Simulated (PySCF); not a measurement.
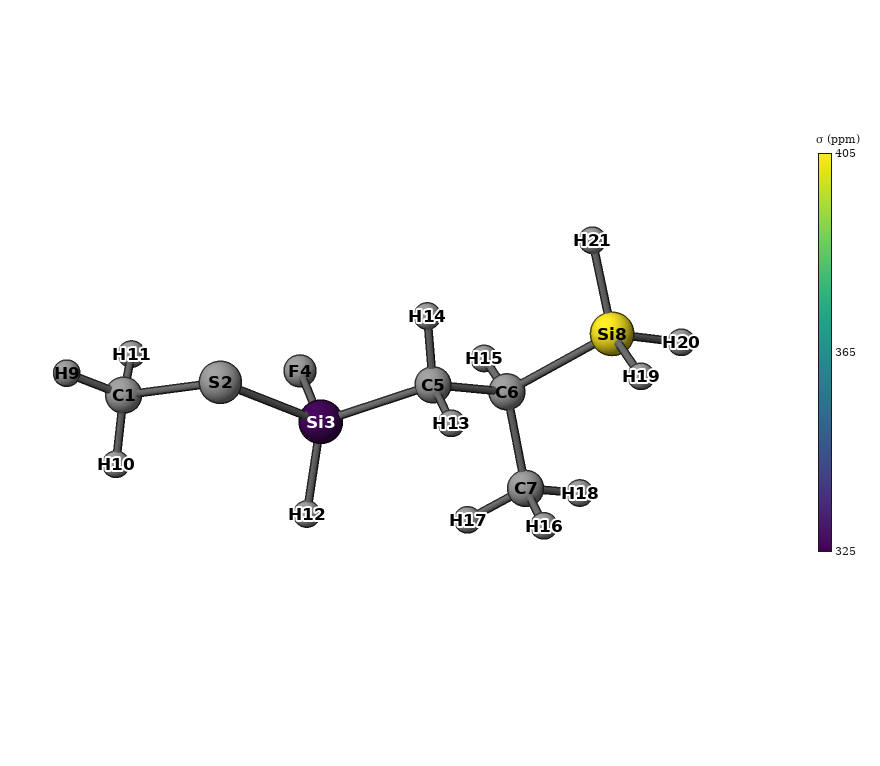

Atoms are coloured by their isotropic NMR shieldings (Si only, the others grey). The geometry was computed by an optimisation with GFN2-xTB. No frequency run is at hand to confirm it as a minimum. Method: GIAO PBE0/pcSseg-1 NMR shielding, non-relativistic, gas phase (PySCF 2.14.0).

List the isotropic NMR shieldings of the Si atoms.

```json
{"atom": "Si3", "σ (ppm)": "326.7"}
{"atom": "Si8", "σ (ppm)": "404.5"}
```

The geometry is semi-empirical. Around Si such bond lengths and angles can be off by a tenth of an ångström or more and by several degrees, and values that hang on the shape move with them.

Run time: the PBE0/pcSseg-1 NMR shielding run behind this (21 atoms in its input) needed 2 min on one thread of Intel Xeon at 2.5 GHz, with a peak memory of 1.1 GiB. The host was shared with other jobs, which can slow a run.
